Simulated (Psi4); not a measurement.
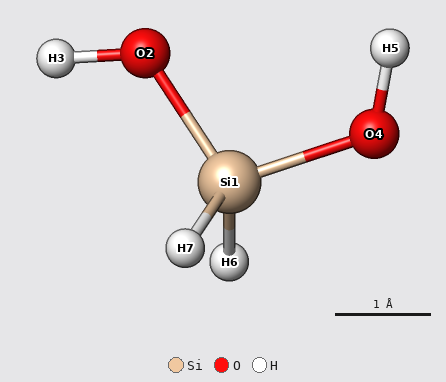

Fig. 1: The structure (ball-and-stick view, seen at a tilt; atoms are numbered from 1 in the order of the input). Bond lengths as drawn: H–O 0.95 Å, H–Si 1.46 Å and O–Si 1.62 to 1.63 Å.

Run report: SiH₄O₂, polarizability calculation (part 1 of 2)

System: SiH₄O₂ (Si(OH)2H2), SMILES [H][Si]([H])(O)O.
Method: CCSD/aug-pcseg-0, RHF, DKH3 (Psi4 1.11).

The geometry comes from this level: GFN2-xTB.

The program's output:
```
=> Loading Basis Set <=

    Name: AUG-PCSEG-0
    Role: ORBITAL
    Keyword: BASIS

         ---------------------------------------------------------
                                   SCF
                              RHF Reference
                        1 Threads,   1525 MiB Core
         ---------------------------------------------------------

  ==> Geometry <==

    Molecular point group: c1
    Full point group: C1

    Geometry (in Bohr), charge = 0, multiplicity = 1:

       Center              X                  Y                   Z               Mass
    ------------   -----------------  -----------------  -----------------  -----------------
         SI          -0.756609586091     0.082181593745    -0.580036805602    27.976926534650
         O           -0.653543926091     0.045917753745     2.505564704398    15.994914619570
         H           -2.161583166091     0.201933533745     3.469910834398     1.007825032230
         O            2.146822313909    -0.175841616255    -1.497045305602    15.994914619570
         H            3.374161643909    -0.858108336255    -0.367726075602     1.007825032230
         H           -1.653322436091     2.499122413745    -1.540886955602     1.007825032230
         H           -2.255408076091    -2.062298506255    -1.465581365602     1.007825032230

  Running in c1 symmetry.

  Rotational constants: A =      0.73661  B =      0.26826  C =      0.21175 [cm^-1]
  Rotational constants: A =  22083.10927  B =   8042.10489  C =   6348.24859 [MHz]
  Nuclear repulsion =  122.218765949476975

  Charge       = 0
  Multiplicity = 1
  Electrons    = 34
  Nalpha       = 17
  Nbeta        = 17

  ==> Algorithm <==

  SCF Algorithm Type is PK.
  DIIS enabled.
  MOM disabled.
  Fractional occupation disabled.
  Guess Type is SAD.
  Energy threshold   = 1.00e-10
  Density threshold  = 1.00e-10
  Integral threshold = 1.00e-12

  ==> Primary Basis <==

  Basis Set: AUG-PCSEG-0
    Blend: AUG-PCSEG-0
    Number of shells: 35
    Number of basis functions: 55
    Number of Cartesian functions: 55
    Spherical Harmonics?: true
    Max angular momentum: 1

   => Loading Basis Set <=

    Name: (AUG-PCSEG-0 AUX)
    Role: DECON
    Keyword: BASIS_RELATIVISTIC

  ==> Integral Setup <==

  Using in-core PK algorithm.
   Calculation information:
      Number of atoms:                   7
      Number of AO shells:              35
      Number of primitives:             55
      Number of atomic orbitals:        55
      Number of basis functions:        55

      Integral cutoff                 1.00e-12
      Number of threads:                 1

  Performing in-core PK
  Using 2373140 doubles for integral storage.
  We computed 194684 shell quartets total.
  Whereas there are 198765 unique shell quartets.

  ==> DiskJK: Disk-Based J/K Matrices <==

    J tasked:                  Yes
    K tasked:                  Yes
    wK tasked:                  No
    Memory [MiB]:             1144
    Schwarz Cutoff:          1E-12

    Computing 3-order Douglas-Kroll-Hess integrals.
    Adding Douglas-Kroll-Hess corrections to the potential integrals.
  Minimum eigenvalue in the overlap matrix is 9.1365848416E-04.
  Reciprocal condition number of the overlap matrix is 1.1149985983E-04.
    Using symmetric orthogonalization.

  ==> Pre-Iterations <==

  SCF Guess: Superposition of Atomic Densities via on-the-fly atomic UHF (no occupation information).

   -------------------------
    Irrep   Nso     Nmo
   -------------------------
     A         55      55
   -------------------------
    Total      55      55
   -------------------------

  ==> Iterations <==

                        Total Energy        Delta E     RMS |[F,P]|

   @RHF iter SAD:  -440.19744111896711   -4.40197e+02   0.00000e+00
   @RHF iter   1:  -440.71352839106697   -5.16087e-01   1.16517e-02 ADIIS/DIIS
   @RHF iter   2:  -440.81736298152759   -1.03835e-01   7.27050e-03 ADIIS/DIIS
   @RHF iter   3:  -440.87085571723281   -5.34927e-02   6.66382e-04 ADIIS/DIIS
   @RHF iter   4:  -440.87166398951217   -8.08272e-04   5.90868e-05 DIIS
   @RHF iter   5:  -440.87167452555269   -1.05360e-05   2.09559e-05 DIIS
   @RHF iter   6:  -440.87167533049114   -8.04938e-07   7.53767e-06 DIIS
   @RHF iter   7:  -440.87167546399502   -1.33504e-07   1.45255e-06 DIIS
   @RHF iter   8:  -440.87167547283002   -8.83500e-09   2.76305e-07 DIIS
   @RHF iter   9:  -440.87167547317290   -3.42880e-10   5.49460e-08 DIIS
   @RHF iter  10:  -440.87167547318700   -1.40972e-11   1.33264e-08 DIIS
   @RHF iter  11:  -440.87167547318745   -4.54747e-13   1.94655e-09 DIIS
   @RHF iter  12:  -440.87167547318745    0.00000e+00   3.14396e-10 DIIS
   @RHF iter  13:  -440.87167547318768   -2.27374e-13   5.79247e-11 DIIS
  Energy and wave function converged.

  ==> Post-Iterations <==

    Orbital Energies [Eh]
    ---------------------

    Doubly Occupied:

       1A    -68.967364     2A    -20.599881     3A    -20.583907
       4A     -6.166873     5A     -4.330009     6A     -4.329339
       7A     -4.328268     8A     -1.383433     9A     -1.350208
      10A     -0.801930    11A     -0.725254    12A     -0.639871
      13A     -0.600904    14A     -0.548512    15A     -0.534004
      16A     -0.525903    17A     -0.453497

    Virtual:

      18A      0.040332    19A      0.058961    20A      0.070368
      21A      0.083558    22A      0.089072    23A      0.096780
      24A      0.108725    25A      0.137044    26A      0.212868
      27A      0.227274    28A      0.258262    29A      0.307000
      30A      0.312267    31A      0.314885    32A      0.324590
      33A      0.342019    34A      0.364998    35A      0.371999
      36A      0.374671    37A      0.409646    38A      0.430131
      39A      0.448004    40A      0.541945    41A      0.903484
      42A      1.002998    43A      1.022176    44A      1.061600
      45A      1.102146    46A      1.247295    47A      1.259686
      48A      1.709861    49A      1.752510    50A      1.952203
      51A      1.992466    52A      2.047002    53A      2.075131
      54A      2.121548    55A      2.192162

    Final Occupation by Irrep:
              A
    DOCC [    17 ]
    NA   [    17 ]
    NB   [    17 ]

  @RHF Final Energy:  -440.87167547318768

   => Energetics <=

    Nuclear Repulsion Energy =            122.2187659494769747
    One-Electron Energy =                -852.4425689886933242
    Two-Electron Energy =                 289.3521275660286847
    Total Energy =                       -440.8716754731876790

Computation Completed

Properties will be evaluated at   0.000000,   0.000000,   0.000000 [a0]

Properties computed using the SCF density matrix

 Multipole Moments:

 ------------------------------------------------------------------------------------
     Multipole            Electronic (a.u.)      Nuclear  (a.u.)        Total (a.u.)
 ------------------------------------------------------------------------------------

 L = 1.  Multiply by 2.5417464519 to convert [e a0] to [Debye]
 Dipole X            :          0.4138453           -1.3424591           -0.9286138
 Dipole Y            :         -0.0616074           -0.1081995           -0.1698069
 Dipole Z            :          0.4417601            0.0433563            0.4851164
 Magnitude           :                                                    1.0613651

 ------------------------------------------------------------------------------------

	total time  =          1 seconds =       0.02 minutes
   => Loading Basis Set <=

    Name: (AUG-PCSEG-0 AUX)
    Role: DECON
    Keyword: BASIS_RELATIVISTIC

 MINTS: Wrapper to libmints.

   Calculation information:
      Number of threads:                 1
      Number of atoms:                   7
      Number of AO shells:              35
      Number of SO shells:              35
      Number of primitives:             55
      Number of atomic orbitals:        55
      Number of basis functions:        55

      Number of irreps:                  1
      Integral cutoff                 1.00e-12
      Number of functions per irrep: [  55 ]

 OEINTS: Overlap, kinetic, potential, dipole, and quadrupole integrals
         stored in file 35.

      Computing two-electron integrals...done
      Computed 1150842 non-zero two-electron integrals.
        Stored in file 33.

	Wfn Parameters:
	--------------------
	Wavefunction         = CCSD
	Number of irreps     = 1
	Number of MOs        = 55
	Number of active MOs = 48
	AO-Basis             = NONE
	Semicanonical        = false
	Reference            = RHF
	Print Level          = 1

	IRREP	# MOs	# FZDC	# DOCC	# SOCC	# VIRT	# FZVR
	-----	-----	------	------	------	------	------
	 A	   55	    7	    10	    0	    38	    0
	Transforming integrals...
	IWL integrals will be deleted.
	(OO|OO)...
	Presorting SO-basis two-electron integrals.
	Sorting File: SO Ints (nn|nn) nbuckets = 1
	Constructing frozen core operators
	Starting first half-transformation.
	Sorting half-transformed integrals.
	First half integral transformation complete.
	Starting second half-transformation.
	Two-electron integral transformation complete.
	(OO|OV)...
	Starting second half-transformation.
	Two-electron integral transformation complete.
	(OO|VV)...
	Starting second half-transformation.
	Two-electron integral transformation complete.
	(OV|OO)...
	Starting first half-transformation.
	Sorting half-transformed integrals.
	First half integral transformation complete.
	Starting second half-transformation.
	Two-electron integral transformation complete.
	(OV|OV)...
	Starting second half-transformation.
	Two-electron integral transformation complete.
	(OV|VV)...
	Starting second half-transformation.
	Two-electron integral transformation complete.
	(VV|OO)...
	Starting first half-transformation.
	Sorting half-transformed integrals.
	First half integral transformation complete.
	Starting second half-transformation.
	Two-electron integral transformation complete.
	(VV|OV)...
	Starting second half-transformation.
	Two-electron integral transformation complete.
	(VV|VV)...
	Starting second half-transformation.
	Two-electron integral transformation complete.
	Frozen core energy     =   -483.08820641926354

	Size of irrep 0 of <ab|cd> integrals:      2.085 (MW) /     16.681 (MB)
	Total:                                     2.085 (MW) /     16.681 (MB)

	Size of irrep 0 of <ia|bc> integrals:      0.549 (MW) /      4.390 (MB)
	Total:                                     0.549 (MW) /      4.390 (MB)

	Size of irrep 0 of tijab amplitudes:       0.144 (MW) /      1.155 (MB)
	Total:                                     0.144 (MW) /      1.155 (MB)

	Nuclear Rep. energy          =    122.21876594947697
	SCF energy                   =   -440.87167547318768
	One-electron energy          =   -144.87743732326891
	Two-electron energy          =     64.87520231986736
	Reference energy             =   -440.87167547318813

	total time  =          1 seconds =       0.02 minutes
            **************************
            *                        *
            *        CCENERGY        *
            *                        *
            **************************

    Nuclear Rep. energy (wfn)     =  122.218765949476975
    SCF energy          (wfn)     = -440.871675473187679
    Reference energy    (file100) = -440.871675473188134

    Input parameters:
    -----------------
    Wave function   =     CCSD
    Reference wfn   =     RHF
    Brueckner       =     No
    Memory (Mbytes) =     1600.0
    Maxiter         =     50
    R_Convergence   =     1.0e-07
    E_Convergence   =     1.0e-08
    Restart         =     Yes
    DIIS            =     Yes
    AO Basis        =     NONE
    ABCD            =     NEW
    Cache Level     =     2
    Cache Type      =     LOW
    Print Level     =     1
    Num. of threads =     1
    # Amps to Print =     10
    Print MP2 Amps? =     No
    Analyze T2 Amps =     No
    Print Pair Ener =     No
    Local CC        =     No
    SCS-MP2         =     False
    SCSN-MP2        =     False
    SCS-CCSD        =     False

MP2 correlation energy -0.3104212455372394
                Solving CC Amplitude Equations
                ------------------------------
  Iter             Energy              RMS        T1Diag      D1Diag    New D1Diag    D2Diag
  ----     ---------------------    ---------   ----------  ----------  ----------   --------
     0        -0.310421245537239    0.000e+00    0.000000    0.000000    0.000000    0.098783
     1        -0.311558800555286    6.481e-02    0.010645    0.024224    0.024224    0.110672
     2        -0.323124657871998    2.197e-02    0.011539    0.025765    0.025765    0.118564
     3        -0.326054507167266    8.944e-03    0.013356    0.030258    0.030258    0.122389
     4        -0.325975639160316    1.688e-03    0.013524    0.030712    0.030712    0.122556
     5        -0.326007011076116    6.557e-04    0.013597    0.030957    0.030957    0.122594
     6        -0.326017837065621    1.843e-04    0.013618    0.031031    0.031031    0.122606
     7        -0.326013521286518    6.864e-05    0.013622    0.031050    0.031050    0.122607
     8        -0.326012112899400    2.295e-05    0.013622    0.031055    0.031055    0.122607
     9        -0.326012654188295    8.367e-06    0.013623    0.031057    0.031057    0.122607
    10        -0.326012345887381    3.196e-06    0.013623    0.031058    0.031058    0.122607
    11        -0.326012333417968    1.042e-06    0.013623    0.031058    0.031058    0.122607
    12        -0.326012302669451    4.400e-07    0.013623    0.031058    0.031058    0.122607
    13        -0.326012293049339    1.446e-07    0.013623    0.031058    0.031058    0.122607
    14        -0.326012292398302    4.942e-08    0.013623    0.031058    0.031058    0.122607

    Iterations converged.

    Largest TIA Amplitudes:
              8  11        -0.0188101552
              5  16         0.0154165050
              5  12        -0.0134245218
              6  13        -0.0126069106
              7   8         0.0124636844
              9  16         0.0113543475
              4  13         0.0092666682
              3  36         0.0089418422
              9   6        -0.0088608091
              7   1         0.0088135508

    Largest TIjAb Amplitudes:
      9   9  12  12        -0.0209565495
      9   9  10  10        -0.0199527336
      4   4   9   9        -0.0163193719
      6   6  35  35        -0.0143516248
      8   8  32  32        -0.0141415524
      3   3  29  29        -0.0140861175
      8   8  34  34        -0.0139153865
      9   9  27  27        -0.0138120611
      9   9   9  10        -0.0132880306
      9   9  10   9        -0.0132880306
```

Cost: the Psi4 run behind this (7 atoms in its input) took 20 s of wall time on one thread of Intel Xeon Platinum 8488C (Sapphire Rapids). The host was shared, so the time is rough.
